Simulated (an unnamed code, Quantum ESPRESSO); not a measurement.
# Evanescent states of MgSe, rock salt type, lattice constant set to 5.182 Å, part 3 of 3

Wanted: the complex band structure of MgSe, rock salt type, lattice constant set to 5.182 Å, as for a tunnel barrier.

Quantum ESPRESSO 7.5; plane-wave DFT, PBEsol, GBRV ultrasoft pseudopotentials; cross-check by the unnamed code with PAW datasets.

So far. Step 2 (Ground state): The run needed 8 iterations to bring the estimated error under 1e-09 Ry.

The structure was built from a prototype and need not be the compound's stable phase.

## 4. Complex band structure, with ewind = 6.0 and epsproj = 1e-07

Level of this step: complex band structure by pwcond; plane-wave DFT, PBEsol, GBRV ultrasoft pseudopotentials (Quantum ESPRESSO).

A sensitivity test on the input.

cbs.w.in

```
&inputcond
  outdir = './out'
  prefixl = 'scf'
  band_file = 'cbs.w'
  ikind = 0
  ewind = 6.0
  epsproj = 1e-07
  nz1 = 7
  energy0 = 6.9
  denergy = -0.23
/
4
  0.00000000 0.00000000 1.00000000
  0.50000000 0.00000000 1.00000000
  0.50000000 0.50000000 1.00000000
  0.25000000 0.00000000 1.00000000
40
```

Launch:

```sh
$ OMP_NUM_THREADS=1 mpirun -n 2 pwcond.x -in cbs.w.in > cbs.w.out
```

Numbers of over 12 decimals in the logs are rounded to 6 here.

The log of the run:

```text
[banner, memory and clock lines left out]
Program PWCOND v.7.5 starts
[citation notice left out]

[...]
./out/scf.save/

     IMPORTANT: XC functional enforced from input :
     Exchange-correlation= PBESOL
                           (   1   4  10   8   0   0   0)
     Any further DFT definition will be discarded
     Please, verify this is what you really want

     Reading collected, re-writing distributed wavefunctions

===== INPUT FILE containing the left lead =====

     GEOMETRY:

     lattice parameter (alat)  =       6.9244  a.u.
     the volume                =     469.5251 (a.u.)^3
     the cross section         =      47.9471 (a.u.)^2
     l of the unit cell        =       1.4142 (alat)
     number of atoms/cell      =            4
     number of atomic types    =            2

     crystal axes: (cart. coord. in units of alat)
               a(1) = (  1.0000  0.0000  0.0000 )
               a(2) = (  0.0000  1.0000  0.0000 )
               a(3) = (  0.0000  0.0000  1.4142 )

   Cartesian axes

     site n.     atom                  positions (alat units)
          1        Mg     tau(  1)=(  0.0000  0.0000  1.4142  )
          2        Se     tau(  2)=(  0.5000  0.5000  1.4142  )
          3        Mg     tau(  3)=(  0.5000  0.5000  0.7071  )
          4        Se     tau(  4)=(  0.0000  0.0000  0.7071  )

     nr1s                      =           27
     nr2s                      =           27
     nr3s                      =           40
     nr1sx                     =           27
     nr2sx                     =           27
     nr3sx                     =           40
     nr1                       =           32
     nr2                       =           32
     nr3                       =           45
     nr1x                      =           32
     nr2x                      =           32
     nr3x                      =           45

 _______________________________
  Radii of nonlocal spheres:

     type       ibeta     ang. mom.          radius (alat units)
       Mg         1         0                    0.2187
       Mg         2         0                    0.2187
       Mg         3         0                    0.2187
       Mg         4         1                    0.2187
       Mg         5         1                    0.2187
       Mg         6         2                    0.2187
       Mg         7         2                    0.2187
       Se         1         0                    0.2611
       Se         2         0                    0.2611
       Se         3         1                    0.2611
       Se         4         1                    0.2611
       Se         5         2                    0.2611
       Se         6         2                    0.2611
----- General information -----

----- Complex band structure calculation -----

     nrx                       =           27
     nry                       =           27
     nz1                       =            7

     energy0               =         6.9E+00
     denergy               =        -2.3E-01
     nenergy               =         40
     ecut2d                =         4.0E+01
     ewind                 =         6.0E+00
     epsproj               =         1.0E-07

     number of k_|| points=    4
                       cryst. coord.
        k(    1) = (   0.0000000   0.0000000), wk =   0.2500000
        k(    2) = (   0.5000000   0.0000000), wk =   0.2500000
        k(    3) = (   0.5000000   0.5000000), wk =   0.2500000
        k(    4) = (   0.2500000   0.0000000), wk =   0.2500000
----- Information about left lead -----

     nocros                   =           37
     noins                    =           37
     norb                     =          111
     norbf                    =          111
     nrz                      =           40

      iorb      type   ibeta   ang. mom.   m       position (alat)
        1        1       1        0        1   taunew(   1)=(  0.0000  0.0000  0.0000)
        2        1       2        0        1   taunew(   2)=(  0.0000  0.0000  0.0000)
[...]
111        2       6        2        5   taunew( 111)=(  0.5000  0.5000  1.4142)
 ngper, shell number =          145          23
 ngper, n2d =          145         139
---  E-Ef =    6.9000000  k =    0.0000000   0.0000000
---  ie =          1  ik =          1
 Nchannels of the left tip =            1
 Right moving states:
   k1(2pi/a)   k2(2pi/a)   E-Ef (eV)
  -0.1184860  -0.0000000   6.9000000
 Left moving states:
   k1(2pi/a)   k2(2pi/a)   E-Ef (eV)
   0.1184860  -0.0000000   6.9000000

---  E-Ef =    6.6700000  k =    0.0000000   0.0000000
---  ie =          2  ik =          1
 Nchannels of the left tip =            1
 Right moving states:
   k1(2pi/a)   k2(2pi/a)   E-Ef (eV)
  -0.1597746  -0.0000000   6.6700000
 Left moving states:
   k1(2pi/a)   k2(2pi/a)   E-Ef (eV)
   0.1597746  -0.0000000   6.6700000
[... further energies and points left out ...]
---  E-Ef =   -1.8400000  k =    0.2500000   0.0000000
---  ie =         39  ik =          4
 Nchannels of the left tip =            1
 Right moving states:
   k1(2pi/a)   k2(2pi/a)   E-Ef (eV)
   0.4072263   0.0000000  -1.8400000
 Left moving states:
   k1(2pi/a)   k2(2pi/a)   E-Ef (eV)
  -0.4072263   0.0000000  -1.8400000

---  E-Ef =   -2.0700000  k =    0.2500000   0.0000000
---  ie =         40  ik =          4
 Nchannels of the left tip =            1
 Right moving states:
   k1(2pi/a)   k2(2pi/a)   E-Ef (eV)
   0.3727781   0.0000000  -2.0700000
 Left moving states:
   k1(2pi/a)   k2(2pi/a)   E-Ef (eV)
  -0.3727781   0.0000000  -2.0700000

[...]
```

Beside the run it was changed from:

```csv
quantity,this run,unchanged run,difference
peak of the smallest κ at the zone centre (Å⁻¹),0.204,0.204,0
"peak of the smallest κ at (1/2, 0) (Å⁻¹)",0.276,0.276,0
```

The physical values in this table stay within 0.05 %.

## 5. The same in the unnamed code

As a check, the same structure is run in the unnamed code.

Level of this step: plane-wave DFT, PBEsol, unnamed-code PAW (unnamed code).

input.yaml

```yaml
crystal:
  lattice:
    - [3.6642273401, 0.0, 0.0]
    - [0.0, 3.6642273401, 0.0]
    - [0.0, 0.0, 5.182]
  atoms:
    - { symbol: Mg, position: [0.0, 0.0, 0.0] }
    - { symbol: Se, position: [0.5, 0.5, 0.0] }
    - { symbol: Mg, position: [0.5, 0.5, 0.5] }
    - { symbol: Se, position: [0.0, 0.0, 0.5] }
kpoints:
  mp_grid: { grid: [6, 6, 6] }
hamiltonian:
  xc: pbesol
scf:
  occupations: { method: fixed }
  convergence: { dr2_threshold: 1.0e-09 }
output:
  transmission:
    leads: [[0, 0]]
    kpoints: [[0, 0], [0.5, 0], [0.5, 0.5], [0.25, 0]]
    e_range: [-2.07, 6.9]
    de: 0.23
```

Launch:

```sh
$ dft run input.yaml --threads 2 --pin off --max-ram 4096MiB --backend cpu --events-out ev --progress --plain --runs-dir out
```

The log of the run:

```text
Engine: dft, x86_64-unknown-linux-gnu
Pseudopotentials: kind: paw
Pseudopotential: Mg, paw, valence charge 10, recommended cutoff 420 eV (normal), Mg.paw
Pseudopotential: Se, paw, valence charge 16, recommended cutoff 420 eV (normal), Se.paw
Functional definition: PBEsol
  exchange = pbesol_x
  correlation = pbesol_c
Crystal: 4 atoms, lattice volume = 69.576 Å³
Basis set: ecut = 420 eV, 1337 PW (Γ)
Bands: 32, of which v1, the nominal top of the filled ones, is band 26 counted from 1 (25 counted from 0)
Symmetry: 32 space group operations
Space group: Fm-3m (ITA 225), of the structure as read, at distance tolerance 4.1e-5 Å
k-points: 40 of 216
Non-local potential: Mg, projectors of the file, l = 0: 3, l = 1: 2, l = 2: 1
Non-local potential: Se, projectors of the file, l = 0: 2, l = 1: 2, l = 2: 3, l = 3: 1
PAW form: soft (Blöchl's): semilocal exchange-correlation on the pseudo side does not see the compensation charge
PAW frozen core: Mg, regenerated for the run's functional, and the local potential with it (the file was generated under x = pbe(κ = 0.804, μ = 0.219515), c = pbe(β = 0.066725))
PAW frozen core: Se, regenerated for the run's functional, and the local potential with it (the file was generated under x = pbe(κ = 0.804, μ = 0.219515), c = pbe(β = 0.066725))
PAW one-centre angular grid: Mg, 110 points (default); XC on 64 Gauss nodes
PAW one-centre angular grid: Se, 590 points (default); XC on 64 Gauss nodes
Initial density: superposition of atomic densities (neutral atoms: chi_scale 0, normalization atom), corrected by the library's trained network
Initial wavefunctions: pseudopotential atomic-orbital guess
Functional: x = pbesol(κ = 0.804, μ = 0.123457), c = pbesol(β = 0.046)
SCF iter   1: F=—  HF=-14677.151844 eV  |F-HF|=—  |Δ(HF+E_count)|=         —  Δρ=2.90e-3  dr2=5.33e-3  ethr=1.77e-3  ⟨swp⟩=4.8  Hψ=4419  notcnv=0  defer=143
preconditioner: auto → Resta (q_TF=auto, 2.599 Å⁻¹)  ε∞=3.5  [insulator: Δε(μ)=1.981 eV  Ē_g=11.260 eV  n_scr=20 (ndim 8)  ℏωp=17.8 eV  f_vac=0.000  ε∞_Penn≈3.5]
SCF iter   2: F=—  HF=-14677.148629 eV  |F-HF|=—  |Δ(HF+E_count)|=   3.21e-3  Δρ=1.64e-3  dr2=1.67e-3  ethr=1.02e-5  ⟨swp⟩=2.9  Hψ=2524  notcnv=0  defer=160
SCF iter   3: F=—  HF=-14677.148426 eV  |F-HF|=—  |Δ(HF+E_count)|=   2.03e-4  Δρ=3.76e-4  dr2=6.42e-5  ethr=3.21e-6  ⟨swp⟩=2.0  Hψ=2326  notcnv=0  defer=159
SCF iter   4: F=—  HF=-14677.148439 eV  |F-HF|=—  |Δ(HF+E_count)|=   1.29e-5  Δρ=1.07e-4  dr2=4.49e-6  ethr=1.23e-7  ⟨swp⟩=2.0  Hψ=2216  notcnv=0  defer=118
SCF iter   5: F=—  HF=-14677.148437 eV  |F-HF|=—  |Δ(HF+E_count)|=   1.52e-6  Δρ=2.11e-5  dr2=2.01e-7  ethr=8.64e-9  ⟨swp⟩=2.0  Hψ=2238  notcnv=0  defer=74
SCF iter   6: F=—  HF=-14677.148438 eV  |F-HF|=—  |Δ(HF+E_count)|=   1.94e-7  Δρ=3.97e-6  dr2=9.93e-9  ethr=3.87e-10  ⟨swp⟩=2.0  Hψ=2166  notcnv=0  defer=74
SCF iter   7: F=—  HF=-14677.148438 eV  |F-HF|=—  |Δ(HF+E_count)|=   1.27e-9  Δρ=2.02e-6  dr2=2.41e-9  ethr=1.92e-12  ⟨swp⟩=8.3  Hψ=5351  notcnv=0
SCF iter   8: F=-14677.148438 eV  HF=-14677.148438 eV  |F-HF|=5.15e-10  |Δ(HF+E_count)|=   3.18e-9  Δρ=5.74e-7  dr2=2.02e-10  ethr=1.92e-12  ⟨swp⟩=3.0  Hψ=2982  notcnv=0
SCF 1 converged in 8 iterations: F = -14677.148438 eV  dr2 = 2.02e-10
  greatest PAW one-centre occupation: 1.000 electrons in one spin orbital (limit 2), on the Mg atom at site 2 (counted from 0), in its partial waves of l = 0
transmission: 9 of 36 steps passed
transmission: 18 of 36 steps passed
transmission: 27 of 36 steps passed
transmission: 36 of 36 steps passed
SCF converged after 8 iterations
Free energy (F): -14677.148438 eV
Harris-Foulkes:  -14677.148438 eV  (|F-HF|=5.15e-10)
Internal energy: -14677.148438 eV  (E = F + TS)
E sigma→0 (E₀):  -14677.148438 eV
Fermi energy:    9.811727 eV
--- Per-component energies (eV) ---
  E_band       = -1301.167323
  E_kinetic    = 402.290952
  E_local      = -7213.411891  (includes V_loc(G=0)·N_el)
  E_nonlocal   = -996.545667
  E_hartree    = 3199.436399
  E_xc         = -271.300505
  E_vxc        = -280.200403  (∫ρ·V_xc dr)
  E_paw        = -4295.192363  (= ΣΔE_a)
  E_vpaw       = 387.826607  (= ΣTr[D̂ρ^β])
  E_aug_tail   = -0.001171  (compensation charges beyond the density's cutoff)
  E_ewald      = -5504.558817
  E_core_change = 2.134625  (= ΣΔE_core)
  E_smearing   = -0.000000  (= −TS)
  E_closure    = -0.000000  (closes the sum)
  Σ components = -14677.148438   (vs F -14677.148438, Δ=0.00e0)
--- Band table (eV; the first three rows and the last of 40) ---
  k-point 0: bands = [... 22 lower, 7.6057, 9.8113, 9.8117, 9.8117, 11.8164, 13.1622, 13.4328, 17.0724, ... 2 higher]
  k-point 1: bands = [... 22 lower, 7.7110, 9.1416, 9.5893, 9.5893, 12.1174, 13.3072, 14.1850, 16.4575, ... 2 higher]
  k-point 2: bands = [... 22 lower, 8.0180, 8.0180, 9.0700, 9.0700, 12.9866, 13.7391, 15.2625, 15.3952, ... 2 higher]
  k-point 39: bands = [... 22 lower, 5.7151, 5.7151, 6.7406, 6.7406, 14.9248, 14.9248, 17.2974, 17.2974, ... 2 higher]
--- Transmission ---
  basis      : 121 plane waves across, 9 finite elements along
  points     : 4, as listed
  energies   : 40 from -2.070000 to 6.900000 eV about the Fermi level, 0.230000 eV apart; the leads are filled to 1.002356 eV, and channels, transmission and decay are at 0.920000 eV
  crystal 0  : Mg2Se2, at the sites [0, 0], period 5.1820 Å: whole cells are its period
    offset         : up to 0.0000 Å between an atom of the period and one for which it stands
    channels       : 0.000000e0 a spin
    conductance    : none, the energies end too early or step too widely for 300 K: set another output.transmission.e_range or a lower de, or, where they end at an eighth of basis.ecutwfc, a higher one
    slowest decay  : 0.1806 /Å at (0.0000, 0.0000)
```

Wall time 39 s (2 threads); peak memory 0.4 GiB.

Read from the output:

| Property | Result |
| --- | --- |
| free energy | -14677.1484 eV |
| gap by band count | 2.005 eV |
| symmetry operations | 32 |
| slowest decay at the grid energy nearest mid-gap | 0.1806 Å⁻¹ |
| peak of the smallest κ at the zone centre | 0.2035 Å⁻¹ |
| peak of the smallest κ at (1/2, 0) | 0.2765 Å⁻¹ |
| peak of the smallest κ at (1/4, 0) | 0.2993 Å⁻¹ |
| valence top, on the run's zero | 9.812 eV |

K across = (0, 0) in the cell's reciprocal vectors; values within 0.0025 1/Å of each other count once, columns are sorted by size at each energy, a dash where no further value was kept. The Im kz of the slowest decaying states by energy, zero at the highest filled level of the SCF mesh:

| energy (eV) | decay 1 (Å⁻¹) | decay 2 (Å⁻¹) | decay 3 (Å⁻¹) |
| --- | --- | --- | --- |
| -2.07 | 0.708 | 1.22 | - |
| -1.61 | 0.669 | 1.17 | - |
| -0.92 | 0.605 | 1.08 | - |
| -0.46 | 0.558 | 1.02 | - |
| 0.00 | 0.00255 | 0.00514 | 0.506 |
| 0.46 | 0.140 | 0.261 | 0.447 |
| 1.15 | 0.192 | 0.335 | 0.372 |
| 1.61 | 0.204 | 0.229 | 0.412 |
| 2.07 | 0.201 | 0.436 | 0.597 |
| 2.76 | 0.172 | 0.406 | 0.453 |
| 3.22 | 0.126 | 0.191 | 0.455 |
| 3.68 | 0.449 | 1.38 | - |
| 4.37 | 0.429 | 1.30 | 1.46 |
| 4.83 | 0.408 | 1.25 | 1.42 |
| 5.29 | 0.379 | 1.20 | 1.37 |
| 5.75 | 0.0735 | 0.342 | 1.15 |
| 6.44 | 0.0990 | 0.263 | 1.06 |
| 6.90 | 0.0830 | 0.179 | 0.994 |

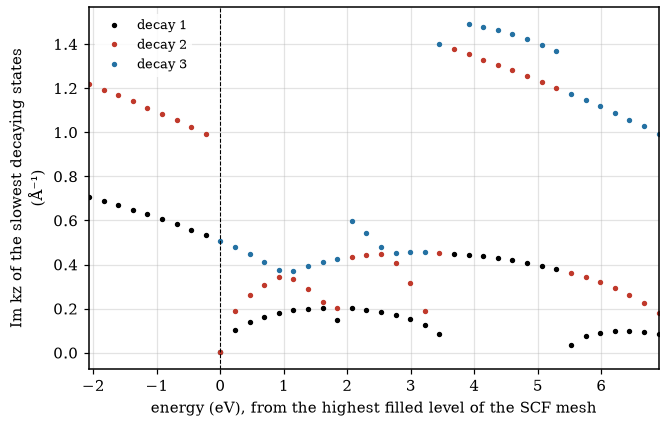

Im kz of the slowest decaying states against energy.

K across = (0, 0) in the cell's reciprocal vectors. The Re kz of states that move upwards by energy, zero at the highest filled level of the SCF mesh:

| energy (eV) | channel 1 (Å⁻¹) | channel 2 (Å⁻¹) | channel 3 (Å⁻¹) |
| --- | --- | --- | --- |
| -2.07 | -0.429 | 0.230 | 0.230 |
| -1.38 | -0.320 | 0.582 | 0.582 |
| -0.69 | -0.386 | -0.386 | -0.206 |
| 0.00 | - | - | - |
| 0.69 | - | - | - |
| 1.38 | - | - | - |
| 2.07 | 0.0940 | - | - |
| 2.76 | 0.322 | - | - |
| 3.45 | 0.168 | 0.452 | - |
| 4.14 | 0.163 | 0.474 | 0.557 |
| 4.83 | -0.561 | -0.557 | 0.273 |
| 5.52 | -0.416 | - | - |
| 6.21 | -0.286 | - | - |
| 6.90 | -0.148 | - | - |

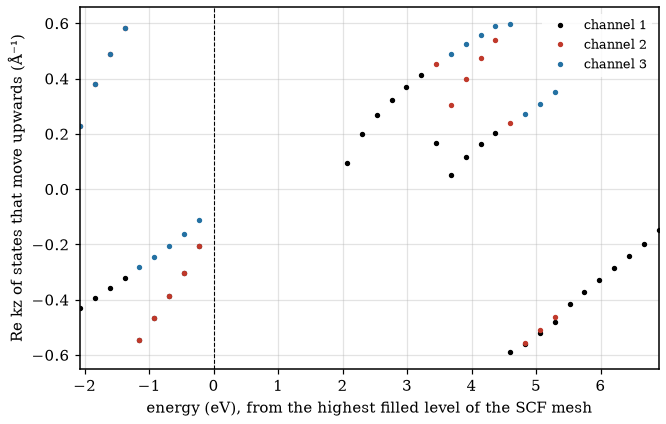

Re kz of states that move upwards against energy.

K across = (1/2, 0) in the cell's reciprocal vectors; values within 0.0025 1/Å of each other count once, columns are sorted by size at each energy, a dash where no further value was kept. Im kz of the slowest decaying states against energy, zero at the highest filled level of the SCF mesh:

| energy (eV) | decay 1 (Å⁻¹) | decay 2 (Å⁻¹) | decay 3 (Å⁻¹) |
| --- | --- | --- | --- |
| -2.07 | 0.958 | 1.23 | - |
| -1.61 | 0.831 | 1.19 | - |
| -0.92 | 0.362 | 1.12 | - |
| -0.46 | 0.145 | 0.579 | 1.07 |
| 0.00 | 0.210 | 0.695 | 1.02 |
| 0.46 | 0.247 | 0.736 | 0.973 |
| 1.15 | 0.273 | 0.750 | 0.893 |
| 1.61 | 0.276 | 0.743 | 0.838 |
| 2.07 | 0.269 | 0.726 | 0.779 |
| 2.76 | 0.237 | 0.683 | 0.686 |
| 3.22 | 0.194 | 0.612 | 0.652 |
| 3.68 | 0.115 | 0.531 | 0.610 |
| 4.37 | 0.374 | 0.534 | - |
| 4.83 | 0.169 | 0.470 | - |
| 5.29 | 0.133 | 0.391 | - |
| 5.75 | 0.0932 | 0.283 | - |
| 6.44 | 0.140 | 1.50 | - |
| 6.90 | 0.206 | 1.45 | - |

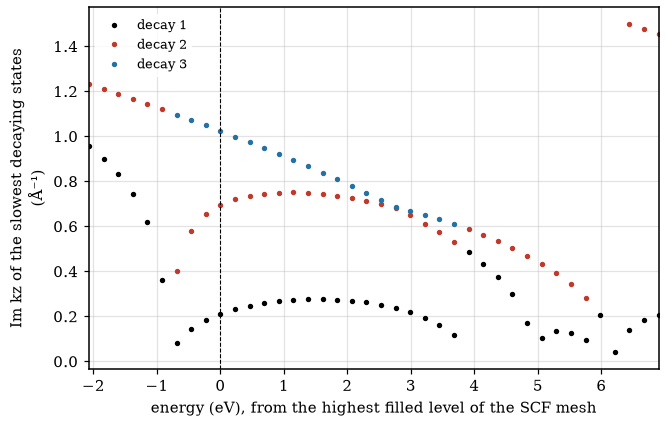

Im kz of the slowest decaying states against energy.

K across = (1/2, 1/2) in the cell's reciprocal vectors; values within 0.0025 1/Å of each other count once, columns are sorted by size at each energy, a dash where no further value was kept. Table of Im kz of the slowest decaying states by energy, zero at the highest filled level of the SCF mesh:

| energy (eV) | decay 1 (Å⁻¹) | decay 2 (Å⁻¹) |
| --- | --- | --- |
| -2.07 | 0.114 | 0.127 |
| -1.38 | 0.250 | 0.257 |
| -0.69 | 0.289 | 0.301 |
| 0.00 | 0.285 | 0.319 |
| 0.69 | 0.253 | 0.316 |
| 1.38 | 0.187 | 0.294 |
| 2.07 | 0.252 | - |
| 2.76 | 0.180 | - |
| 3.45 | - | - |
| 4.14 | - | - |
| 4.83 | - | - |
| 5.52 | 0.0855 | - |
| 6.21 | 0.111 | - |
| 6.90 | 0.0938 | - |

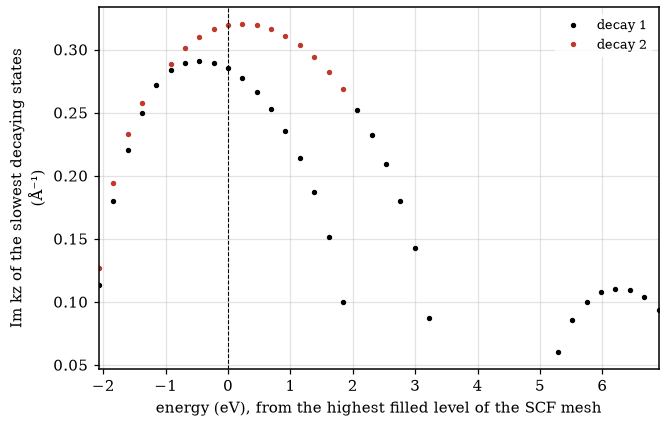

Im kz of the slowest decaying states, plotted against energy.

K across = (1/4, 0) in the cell's reciprocal vectors; values within 0.0025 1/Å of each other count once, columns are sorted by size at each energy, a dash where no further value was kept. Table of Im kz of the slowest decaying states by energy, zero at the highest filled level of the SCF mesh:

| energy (eV) | decay 1 (Å⁻¹) | decay 2 (Å⁻¹) | decay 3 (Å⁻¹) |
| --- | --- | --- | --- |
| -2.07 | 0.113 | 0.341 | 0.980 |
| -1.61 | 0.131 | 0.930 | 1.50 |
| -0.92 | 0.852 | 1.42 | 1.48 |
| -0.46 | 0.798 | 1.37 | 1.44 |
| 0.00 | 0.180 | 0.190 | 0.742 |
| 0.46 | 0.239 | 0.372 | 0.683 |
| 1.15 | 0.284 | 0.504 | 0.586 |
| 1.61 | 0.297 | 0.512 | 0.562 |
| 2.07 | 0.299 | 0.427 | 0.610 |
| 2.76 | 0.251 | 0.284 | 0.694 |
| 3.22 | 0.259 | 0.753 | 1.01 |
| 3.68 | 0.220 | 0.719 | 0.936 |
| 4.37 | 0.0814 | 0.657 | 0.820 |
| 4.83 | 0.0581 | 0.608 | 0.731 |
| 5.29 | 0.113 | 0.552 | 0.627 |
| 5.75 | 0.0817 | 0.0966 | 0.486 |
| 6.44 | 0.0610 | 0.358 | 0.664 |
| 6.90 | 0.183 | 0.228 | 0.580 |

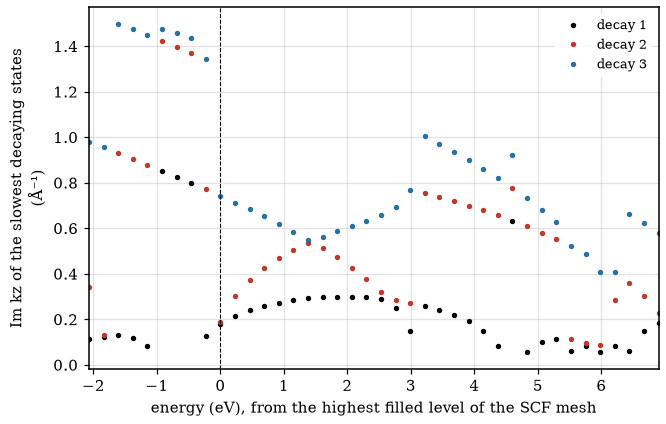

Im kz of the slowest decaying states, plotted against energy.

## 6. A check by hand

T falls as exp(−2κd). With κ = 0.185 1/Å, 10 Å of barrier pass exp(−2 × 0.185 × 10) = 0.025 of that channel, interfaces aside.

## 7. Summary of results

| Property | Result |
| --- | --- |
| gap on the SCF mesh | 1.99 eV |
| smallest κ at mid-gap among the four k points, at the zone centre | 0.185 Å⁻¹ |
| peak of the smallest κ in the stop band at the zone centre | 0.204 Å⁻¹ |
| peak of the smallest κ in the stop band at (1/2, 0) | 0.276 Å⁻¹ |
| peak of the smallest κ in the stop band at (1/4, 0) | 0.299 Å⁻¹ |
| energy of the peak at the zone centre, over the highest filled level | 1.61 eV |
| peak at the zone centre by the unnamed code | 0.204 Å⁻¹ |

With a gap of 1.99 eV on the mesh, the smallest κ at mid-gap among the four k points, at the zone centre is 0.185 Å⁻¹ (PBEsol, GBRV ultrasoft). For a barrier with the Fermi level at mid-gap the slowest state found, at the zone centre, loses a factor of ten in probability every 6.2 Å or so. Stop bands away from the zone centre are mostly wider than the gap, so their peaks can lie above the conduction bottom. At the zone centre pwcond's peak is 0.204 and the unnamed code's 0.204 1/Å, 0 % apart. The cell is the a/√2 one, turned by 45°, with two primitive cells, so X along [001] folds onto kz = 0. A semilocal gap is too small, often by a third to a half and by more in narrow-gap crystals, so real barriers decay faster. Spin-orbit coupling is left out; depending on the atoms that carry the levels of interest, it can split and shift them by tens to hundreds of meV.

[Logs are printed without paths, hosts, clocks, repeated set-up lines and the standing remarks that a program may print on its own settings, such as how far it seeks lower states.]

[Hosts, paths, dates, database ids (printed as entryN), source tags and the programs' standing remarks are cut or masked in the printed files.]

[Maps of the electrostatic potential energy from the unnamed code leave out the sawtooth potential of an applied field or a dipole correction, so their vacuum need not be flat; planar profiles and work functions include it.]
